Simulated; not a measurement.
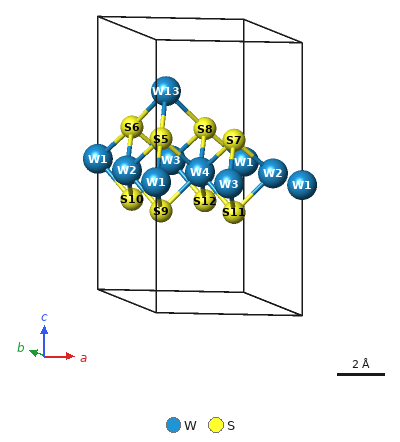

*The structure as given in the input (ball-and-stick view of the cell of the calculation, with the vacuum cut short, seen slightly off an axis; atoms are numbered from 1 in the order of the input). An atom can appear more than once, as a periodic image.*

Run report: W₅S₈, single-point calculation (part 1 of 2)

- system: W₅S₈ (slab, 13 atoms in the cell)
- method: DFT, PBE, dispersion d3bj, plane waves, PAW, PAW set soft_1, spin-polarised

Figures and captions count atoms from 1; the log counts them from 0 in places.

Input
```yaml
crystal:
  lattice:
    - [6.3191972961, 0.0, 0.0]
    - [-3.159598648, 5.4725853899, 0.0]
    - [0.0, 0.0, 18.6518826273]
  atoms:
    - { symbol: W, position: [0.0, 0.0, 0.2989479092] }
    - { symbol: W, position: [0.0, 0.5, 0.2989479092] }
    - { symbol: W, position: [0.5, 0.0, 0.2989479092] }
    - { symbol: W, position: [0.5, 0.5, 0.2989479092] }
    - { symbol: S, position: [0.1666666667, 0.3333333333, 0.3834402548] }
    - { symbol: S, position: [0.1666666667, 0.8333333333, 0.3834402548] }
    - { symbol: S, position: [0.6666666667, 0.3333333333, 0.3834402548] }
    - { symbol: S, position: [0.6666666667, 0.8333333333, 0.3834402548] }
    - { symbol: S, position: [0.1666666667, 0.3333333333, 0.2144555635] }
    - { symbol: S, position: [0.1666666667, 0.8333333333, 0.2144555635] }
    - { symbol: S, position: [0.6666666667, 0.3333333333, 0.2144555635] }
    - { symbol: S, position: [0.6666666667, 0.8333333333, 0.2144555635] }
    - { symbol: W, position: [0.3333333333, 0.6666666667, 0.477745234], spin: 4.0 }
basis:
  ecutwfc: 420
kpoints:
  mp_grid: { grid: [6, 6, 1] }
hamiltonian:
  xc: pbe
  pseudopotentials: { kind: paw, paw: { folder: soft_1 } }
  dispersion: d3bj
scf:
  occupations: { method: tetrahedron_uncorrected }
output:
  forces: true
  eigenvalues: true
magnetization:
  spin_polarized: true
efield:
  axis: 3
  dipole_correction: true
  ramp_width: 0.04
```

Machine: 4 threads of Arm Neoverse N1, 98 GiB of memory available, shared host.

Command:
```bash
dft run input.yaml --threads 4 --pin off --max-ram 12288MiB --backend cpu --events-out ev --progress --plain --runs-dir out
```

What the program printed
```
band count auto-derived: 75 (N_el = 118.0; filled up to band 59; 74 by the electrons, moments and atoms)
Engine: dft, aarch64-unknown-linux-gnu
Pseudopotentials: kind: paw
Pseudopotential: W, paw, valence charge 14, recommended cutoff 420 eV (normal), [file]
Pseudopotential: S, paw, valence charge 6, recommended cutoff 420 eV (normal), [file]
Functional definition: PBE
  parameter kappa = 0.804
  parameter beta = 0.06672455060314922
  exchange = pbe_x(kappa = kappa, mu = beta*pi^2/3)
  correlation = pbe_c(beta = beta)
Crystal: 13 atoms, lattice volume = 645.026 Å³
Basis set: ecut = 420 eV, 12639 PW (Γ), exchange–correlation on 90×90×250 points (8 copies of the dense FFT grid, shifted against one another)
Bands: 75, of which v1, the nominal top of the filled ones, is band 59 counted from 1 (58 counted from 0)
Symmetry: 6 space group operations
k-points: 7 of 36 (time reversal used)
Non-local potential: W, projectors of the file, l = 0: 3, l = 1: 2, l = 2: 2, l = 3: 1
Non-local potential: S, projectors of the file, l = 0: 2, l = 1: 2, l = 2: 1
PAW form: soft (Blöchl's): semilocal exchange-correlation on the pseudo side does not see the compensation charge
PAW one-centre angular grid: W, 590 points (default); XC on 64 Gauss nodes
PAW one-centre angular grid: S, 110 points (default); XC on 64 Gauss nodes
Initial density: superposition of atomic densities (neutral atoms: chi_scale 0, normalization atom)
Starting moments: Σ|m| = 4 μB on 1 of 13 sites
Initial wavefunctions: pseudopotential atomic-orbital guess
Functional: x = pbe(κ = 0.804, μ = 0.2195149727645171), c = pbe(β = 0.06672455060314922)
SCF iter   1: F=—  HF=-59153.727397 eV  |F-HF|=—  |Δ(HF+E_count)|=         —  Δρ=2.27e-2 (↑2.27e-2 ↓2.24e-2)  dr2=8.80e0  dr2_m=1.97e0  M=4.304 μB ∫|m|=4.351 μB  β_m=0.30  ethr=3.10e-3  p=0.000 e·Å  D=5.01e-7 V/Å  ΔV_dip=-0.00 eV  dr2_dipole=1.06e0  V_vac-E_F(+/−)=4.93/4.93 eV  ⟨swp⟩=8.4  Hψ=5504  notcnv=0  defer=13
efield: sawtooth ramp at fractional position 0.8261 (placed from the atoms, in the widest stretch of the axis that holds none; the zero of the levels goes with the place), width 0.0400; the density the first Hamiltonian is built on has a dipole p = 0.000 e·Å; the dipole correction subtracts the counter field D = 5.01e-7 V/Å, which shifts the + side's vacuum level by -0.00 eV against the − side's; the planar-averaged density in the ramp window peaks in size at 4.0e-7 e/Å³
preconditioner: auto → none  [metal: no gap  n_scr=96 (ndim 8)  ℏωp=12.9 eV  f_vac=0.586  sad-step TF]
SCF iter   2: F=—  HF=-59153.157024 eV  |F-HF|=—  |Δ(HF+E_count)|=   5.70e-1  Δρ=1.58e-2 (↑1.56e-2 ↓1.58e-2)  dr2=5.32e0  dr2_m=9.60e-1  M=4.513 μB ∫|m|=4.567 μB  β_m=0.30  ethr=3.10e-3  p=0.000 e·Å  D=4.55e-6 V/Å  ΔV_dip=-0.00 eV  dr2_dipole=6.70e-1  V_vac-E_F(+/−)=4.99/4.99 eV  ⟨swp⟩=2.0  Hψ=1307  notcnv=0  defer=123  κ⁻¹=1.0e0(r=1)
SCF iter   3: F=—  HF=-59153.386576 eV  |F-HF|=—  |Δ(HF+E_count)|=   2.30e-1  Δρ=1.20e-2 (↑1.20e-2 ↓1.12e-2)  dr2=1.05e1  dr2_m=4.91e-1  M=6.000 μB ∫|m|=6.014 μB  β_m=1.00  ethr=3.10e-3  p=0.337 e·Å  D=9.46e-2 V/Å  ΔV_dip=-1.77 eV  dr2_dipole=2.79e0  V_vac-E_F(+/−)=3.68/5.45 eV  ⟨swp⟩=5.1  Hψ=3206  notcnv=0  defer=132  κ⁻¹=2.0e-2(r=2)
SCF iter   4: F=—  HF=-59152.810579 eV  |F-HF|=—  |Δ(HF+E_count)|=   5.76e-1  Δρ=3.98e-3 (↑3.98e-3 ↓3.86e-3)  dr2=6.00e-1  dr2_m=2.82e-2  M=5.938 μB ∫|m|=5.983 μB  β_m=0.30  ethr=3.10e-3  p=-0.022 e·Å  D=-6.06e-3 V/Å  ΔV_dip=0.11 eV  dr2_dipole=4.90e-2  V_vac-E_F(+/−)=4.34/4.22 eV  ⟨swp⟩=3.7  Hψ=1814  notcnv=0  defer=131  κ⁻¹=1.1e-2(r=3)
SCF iter   5: F=—  HF=-59152.774847 eV  |F-HF|=—  |Δ(HF+E_count)|=   3.57e-2  Δρ=2.95e-3 (↑2.95e-3 ↓2.78e-3)  dr2=2.34e-1  dr2_m=1.69e-2  M=6.000 μB ∫|m|=6.049 μB  β_m=1.00  ethr=5.08e-4  p=0.057 e·Å  D=1.60e-2 V/Å  ΔV_dip=-0.30 eV  dr2_dipole=6.99e-2  V_vac-E_F(+/−)=4.32/4.62 eV  ⟨swp⟩=3.6  Hψ=1580  notcnv=0  defer=131  κ⁻¹=2.1e-3(r=4)
SCF iter   6: F=—  HF=-59152.781177 eV  |F-HF|=—  |Δ(HF+E_count)|=   6.33e-3  Δρ=1.60e-3 (↑1.59e-3 ↓1.60e-3)  dr2=5.51e-2  dr2_m=1.82e-3  M=5.999 μB ∫|m|=6.064 μB  β_m=0.30  ethr=1.99e-4  p=-0.010 e·Å  D=-2.84e-3 V/Å  ΔV_dip=0.05 eV  dr2_dipole=7.93e-3  V_vac-E_F(+/−)=4.32/4.27 eV  ⟨swp⟩=3.4  Hψ=1515  notcnv=0  defer=131  κ⁻¹=8.7e-4(r=5)
SCF iter   7: F=—  HF=-59152.781401 eV  |F-HF|=—  |Δ(HF+E_count)|=   2.23e-4  Δρ=9.91e-4 (↑9.91e-4 ↓7.74e-4)  dr2=1.91e-2  dr2_m=1.01e-3  M=6.000 μB ∫|m|=6.070 μB  β_m=1.00  ethr=4.67e-5  p=0.004 e·Å  D=1.25e-3 V/Å  ΔV_dip=-0.02 eV  dr2_dipole=2.16e-7  V_vac-E_F(+/−)=4.25/4.27 eV  ⟨swp⟩=3.1  Hψ=1653  notcnv=0  defer=132  κ⁻¹=6.5e-4(r=6)
SCF iter   8: F=—  HF=-59152.782892 eV  |F-HF|=—  |Δ(HF+E_count)|=   1.49e-3  Δρ=4.39e-4 (↑4.39e-4 ↓3.21e-4)  dr2=5.25e-3  dr2_m=1.28e-4  M=6.000 μB ∫|m|=6.076 μB  β_m=1.00  ethr=1.62e-5  p=0.007 e·Å  D=1.85e-3 V/Å  ΔV_dip=-0.03 eV  dr2_dipole=5.31e-4  V_vac-E_F(+/−)=4.20/4.23 eV  ⟨swp⟩=3.5  Hψ=1653  notcnv=0  defer=132  κ⁻¹=6.3e-5(r=7)
SCF iter   9: F=—  HF=-59152.783670 eV  |F-HF|=—  |Δ(HF+E_count)|=   7.78e-4  Δρ=1.79e-4 (↑1.79e-4 ↓1.38e-4)  dr2=5.60e-4  dr2_m=4.52e-5  M=6.000 μB ∫|m|=6.077 μB  β_m=0.30  ethr=4.45e-6  p=0.003 e·Å  D=7.08e-4 V/Å  ΔV_dip=-0.01 eV  dr2_dipole=8.79e-5  V_vac-E_F(+/−)=4.18/4.20 eV  ⟨swp⟩=2.9  Hψ=1442  notcnv=0  defer=132  κ⁻¹=6.6e-6(r=8)
SCF iter  10: F=—  HF=-59152.783992 eV  |F-HF|=—  |Δ(HF+E_count)|=   3.23e-4  Δρ=9.11e-5 (↑9.11e-5 ↓7.39e-5)  dr2=1.15e-4  dr2_m=1.35e-5  M=6.000 μB ∫|m|=6.078 μB  β_m=0.30  ethr=4.74e-7  p=0.005 e·Å  D=1.39e-3 V/Å  ΔV_dip=-0.03 eV  dr2_dipole=1.86e-5  V_vac-E_F(+/−)=4.18/4.20 eV  ⟨swp⟩=3.1  Hψ=1713  notcnv=0  defer=132  κ⁻¹=1.3e-6(r=8)
SCF iter  11: F=—  HF=-59152.784146 eV  |F-HF|=—  |Δ(HF+E_count)|=   1.53e-4  Δρ=4.44e-5 (↑4.44e-5 ↓4.26e-5)  dr2=2.40e-5  dr2_m=8.65e-6  M=6.000 μB ∫|m|=6.078 μB  β_m=1.20  ethr=9.72e-8  p=0.004 e·Å  D=1.26e-3 V/Å  ΔV_dip=-0.02 eV  dr2_dipole=3.30e-6  V_vac-E_F(+/−)=4.17/4.20 eV  ⟨swp⟩=2.8  Hψ=1817  notcnv=0  defer=132
Mixer restart at iter 11: flushing history
spin-set hold released at iteration 11 (site moments contracting): the magnetisation degrees of freedom join the quasi-Newton model from the next iteration; the mixer history was flushed
SCF iter  12: F=—  HF=-59152.783787 eV  |F-HF|=—  |Δ(HF+E_count)|=   3.59e-4  Δρ=5.63e-5 (↑5.63e-5 ↓2.00e-5)  dr2=2.16e-4  dr2_m=4.16e-6  M=6.000 μB ∫|m|=6.078 μB  β_m=1.20  ethr=2.04e-8  p=0.003 e·Å  D=8.50e-4 V/Å  ΔV_dip=-0.02 eV  dr2_dipole=6.89e-5  V_vac-E_F(+/−)=4.18/4.19 eV  ⟨swp⟩=4.2  Hψ=2086  notcnv=0  defer=132  κ⁻¹=1.0e0(r=1)
SCF iter  13: F=—  HF=-59152.783779 eV  |F-HF|=—  |Δ(HF+E_count)|=   7.62e-6  Δρ=1.54e-5 (↑1.54e-5 ↓1.53e-5)  dr2=6.31e-6  dr2_m=2.05e-7  M=6.000 μB ∫|m|=6.078 μB  β_m=1.20  ethr=2.04e-8  p=0.005 e·Å  D=1.28e-3 V/Å  ΔV_dip=-0.02 eV  dr2_dipole=8.20e-7  V_vac-E_F(+/−)=4.18/4.20 eV  ⟨swp⟩=4.4  Hψ=1649  notcnv=0  defer=132  κ⁻¹=1.2e-2(r=2)
SCF iter  14: F=—  HF=-59152.783803 eV  |F-HF|=—  |Δ(HF+E_count)|=   2.38e-5  Δρ=1.13e-5 (↑1.10e-5 ↓1.13e-5)  dr2=3.26e-6  dr2_m=5.87e-8  M=6.000 μB ∫|m|=6.078 μB  β_m=1.20  ethr=5.35e-9  p=0.004 e·Å  D=1.19e-3 V/Å  ΔV_dip=-0.02 eV  dr2_dipole=6.82e-7  V_vac-E_F(+/−)=4.18/4.20 eV  ⟨swp⟩=3.3  Hψ=2101  notcnv=0  defer=132  κ⁻¹=3.2e-3(r=3)
SCF iter  15: F=—  HF=-59152.783826 eV  |F-HF|=—  |Δ(HF+E_count)|=   2.28e-5  Δρ=7.52e-6 (↑7.52e-6 ↓6.91e-6)  dr2=7.26e-7  dr2_m=1.04e-8  M=6.000 μB ∫|m|=6.078 μB  β_m=1.20  ethr=2.76e-9  p=0.004 e·Å  D=1.25e-3 V/Å  ΔV_dip=-0.02 eV  dr2_dipole=1.00e-9  V_vac-E_F(+/−)=4.18/4.20 eV  ⟨swp⟩=3.3  Hψ=1870  notcnv=0  defer=132  κ⁻¹=6.0e-4(r=4)
SCF iter  16: F=—  HF=-59152.783842 eV  |F-HF|=—  |Δ(HF+E_count)|=   1.61e-5  Δρ=3.69e-6 (↑3.69e-6 ↓2.98e-6)  dr2=3.13e-7  dr2_m=4.73e-9  M=6.000 μB ∫|m|=6.078 μB  β_m=1.20  ethr=6.15e-10  p=0.004 e·Å  D=1.26e-3 V/Å  ΔV_dip=-0.02 eV  dr2_dipole=1.78e-11  V_vac-E_F(+/−)=4.18/4.20 eV  ⟨swp⟩=3.7  Hψ=1922  notcnv=0  defer=132  κ⁻¹=5.9e-4(r=5)
SCF iter  17: F=—  HF=-59152.783845 eV  |F-HF|=—  |Δ(HF+E_count)|=   2.90e-6  Δρ=1.48e-6 (↑1.34e-6 ↓1.48e-6)  dr2=4.40e-8  dr2_m=1.80e-9  M=6.000 μB ∫|m|=6.078 μB  β_m=1.20  ethr=8.47e-11  p=0.005 e·Å  D=1.27e-3 V/Å  ΔV_dip=-0.02 eV  dr2_dipole=2.57e-10  V_vac-E_F(+/−)=4.17/4.20 eV  ⟨swp⟩=9.9  Hψ=5611  notcnv=0  κ⁻¹=7.8e-5(r=6)
SCF iter  18: F=-59152.783846 eV  HF=-59152.783846 eV  |F-HF|=7.30e-9  |Δ(HF+E_count)|=   4.63e-7  Δρ=5.06e-7 (↑4.61e-7 ↓5.06e-7)  dr2=5.09e-9  dr2_m=3.01e-10  M=6.000 μB ∫|m|=6.078 μB  ethr=3.73e-11  p=0.005 e·Å  D=1.27e-3 V/Å  ΔV_dip=-0.02 eV  dr2_dipole=9.21e-12  V_vac-E_F(+/−)=4.17/4.20 eV  ⟨swp⟩=4.0  Hψ=3134  notcnv=0
SCF 1 converged in 18 iterations: F = -59152.783846 eV  dr2 = 5.09e-9
  greatest PAW one-centre occupation: 0.999 electrons in one spin orbital (limit 2), on the W atom at site 12 (counted from 0), in its partial waves of l = 0
```

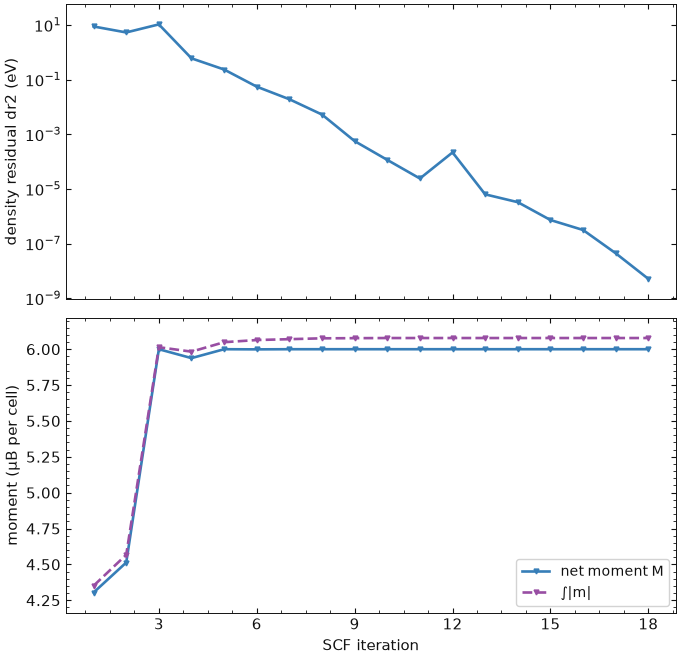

*Convergence of the self-consistent field: density residual dr2 and magnetic moment against the SCF iteration.*

The residual comes down, with one marked jump up, by a factor of about 9, at step 12. The net moment goes from 4.3 to 6.0 μB per cell.

Cost: the run behind this (13 atoms in its input) took 49 s (wall time) on 4 threads of Arm Neoverse N1. The machine was shared with other jobs. The program was a development build.
